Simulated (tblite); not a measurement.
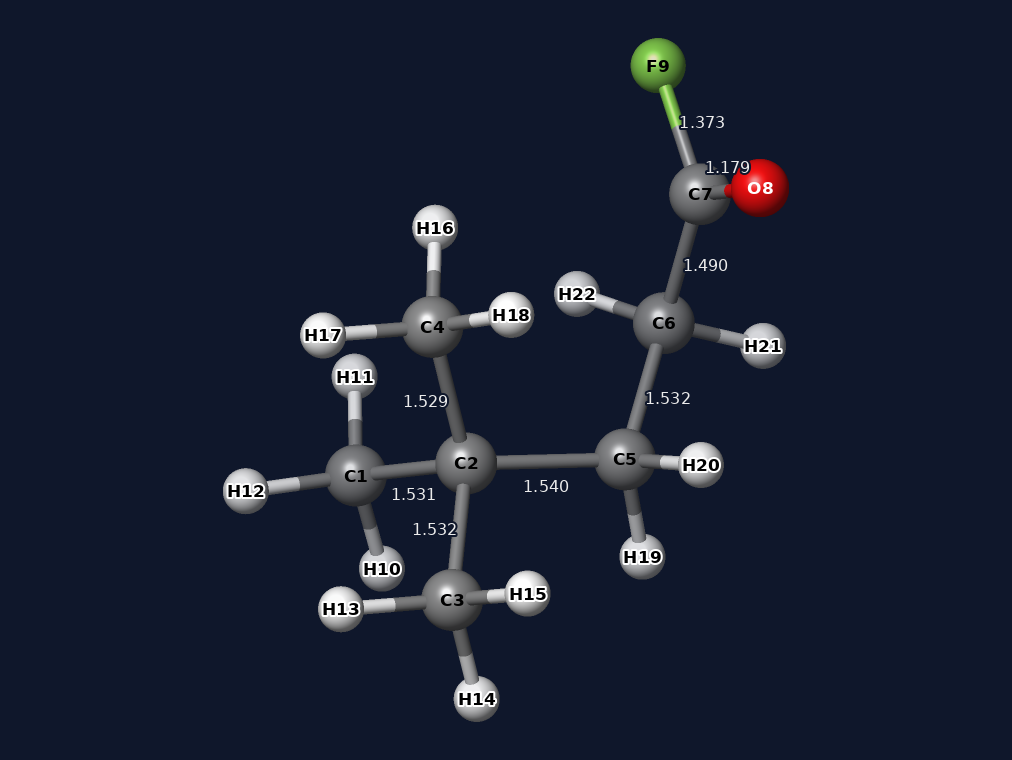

Bond lengths are marked in Å; every bond is drawn as one stick. Computed geometry: GFN2-xTB optimisation. A GFN2-xTB frequency run at this geometry shows a minimum.

**Assign a bond order to each marked bond.**

C1–C2 single; C2–C3 single; C2–C4 single; C2–C5 single; C5–C6 single; C6–C7 single; C7–O8 double; C7–F9 single.

**Write the SMILES.**

CC(C)(C)CCC(=O)F

The GFN2-xTB harmonic vibrations run behind this (22 atoms in its input) took 0.66 s of wall time on one thread of Arm Neoverse V2, with a peak memory of 0.18 GiB. The host was shared with other jobs.
